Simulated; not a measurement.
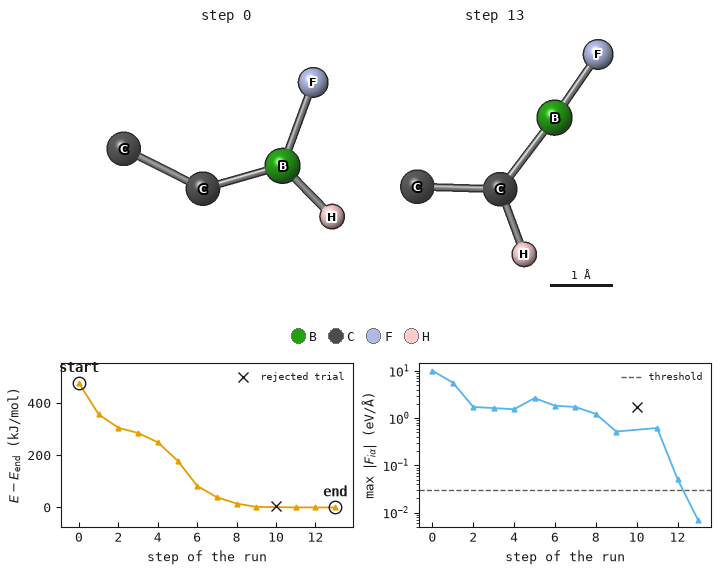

First and last geometry of a relaxation of C2HBF (charge +1), with the history of the run. A ball-and-stick model, seen face on.



Method: RKS PBE-D4/def2-SVP.

The input:
```yaml
crystal:
  periodic: [false, false, false]
  atoms:
    - {symbol: B, position_ang: [0.430780, 0.133425, -0.286546]}
    - {symbol: C, position_ang: [-0.304649, -0.076126, 0.815462]}
    - {symbol: C, position_ang: [-1.638009, -0.506170, 1.128781]}
    - {symbol: F, position_ang: [-0.004986, -0.050561, -1.646640]}
    - {symbol: H, position_ang: [1.515300, 0.494483, -0.160235]}
basis:
  gaussian: {orbitals: def2-SVP}
total_charge: 1
hamiltonian: {xc: pbe, dispersion: d4}
relax: {f_tol: 0.03, max_steps: 250}
```

Run as
```bash
dft run in.yaml --threads 2 --pin off --events-out ev --progress --plain --max-ram 4352MiB
```

Q: Did the run converge, and what did it change?

A: It converged. The energy falls by 476.7 kJ/mol in 12 accepted moves (13 points after the start). Largest force component: 10 eV/Å at the start, 0.007 eV/Å at the end. The line search rejected the trial step at point 10 of the run, counted from 0. The atom that moves furthest after the best rigid fit is H5 (1.37 Å). Largest moves by element: H 1.37 Å, B 0.78 Å, C 0.74 Å, F 0.53 Å. Near-neighbour distances that change, for instance: B1–H5 1.150 → 2.268 Å, C2–H5 2.142 → 1.125 Å, B1–F4 1.440 → 1.244 Å, B1–C2 1.341 → 1.455 Å. New bonds form, among them: C2–H5 (2.14 → 1.13 Å). Bonds break, among them: B1–H5 (1.15 → 2.27 Å). Among the angles between lasting bonds that change: C2–B1–F4 126.2° → 177.4°, B1–C2–C3 137.3° → 125.5°.

The run behind this (5 atoms in its input) needed 6 s (wall time) on 2 threads of Intel Xeon 6975P-C. The host was shared, and the program was a development build.
